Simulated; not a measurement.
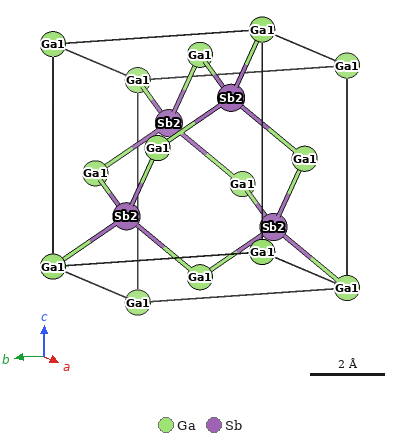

*The structure (ball-and-stick view of the cell 4 times as large as that of the calculation, set on its symmetry axes, seen at an oblique angle; atoms are numbered from 1 in the order of the input).*

## Run report: GaSb, single-point calculation

System: GaSb (2 atoms in the cell).
Method: DFT, r2SCAN, plane waves, PAW.

The structure was built on a prototype by a generator. The geometry comes from this level: r2SCAN. It belongs to a series of runs on one base structure; here: scf.n_extra_bands = 0.

The input
```yaml
crystal:
  lattice:
    - [0.0, 3.0658788003, 3.0658788003]
    - [3.0658788003, 0.0, 3.0658788003]
    - [3.0658788003, 3.0658788003, 0.0]
  atoms:
    - { symbol: Ga, position: [0.0, 0.0, 0.0] }
    - { symbol: Sb, position: [0.25, 0.25, 0.25] }
kpoints:
  mp_grid: { grid: [6, 6, 6] }
hamiltonian:
  xc: r2scan
scf:
  occupations: { method: fermi_dirac, width: 0.02 }
  n_extra_bands: 0
output:
  forces: true
  stress: true
  eigenvalues: true
```

Run as:
```bash
dft run input.yaml --threads 4 --pin off --max-ram 3686MiB --backend cpu --events-out ev --progress --plain --runs-dir out
```

Log
```
Error: inconsistent input (scf.n_extra_bands, scf.occupations.method): n_bands = 14 leaves no empty band above the 14 bands per channel that the deck's 28 electrons occupy, and the occupations search for the Fermi level (a smearing at a finite width, or tetrahedra): a level found among occupied bands alone can fill a metal as an insulator; raise scf.n_extra_bands until at least 15 bands are solved (omitted, it auto-derives to 18) (see scf.n_extra_bands in the input reference)
```

Outcome

```csv
quantity,value
outcome,refused by the program
space group (tolerance 0.01 Å),F-43m (216)
hardware,"4 threads of Arm Neoverse N1, 54 GiB of memory available, shared host"
```

Diagnosis

Settings chosen away from the usual ones: scf.n_extra_bands = 0. The program refused the input: “inconsistent input (scf.n_extra_bands, scf.occupations.method): n_bands = 14 leaves no empty band above the 14 bands per channel that the deck's 28 electrons occupy, and the occupations search for the Fermi level (a smearing at a finite width, or tetrahedra): a level found among occupied bands alone can fill a metal as an insulator …”

The run behind this (2 atoms in its input) lasted 0.18 s of wall time on 4 threads of Arm Neoverse N1. The machine was shared with other jobs. The program was a development build.
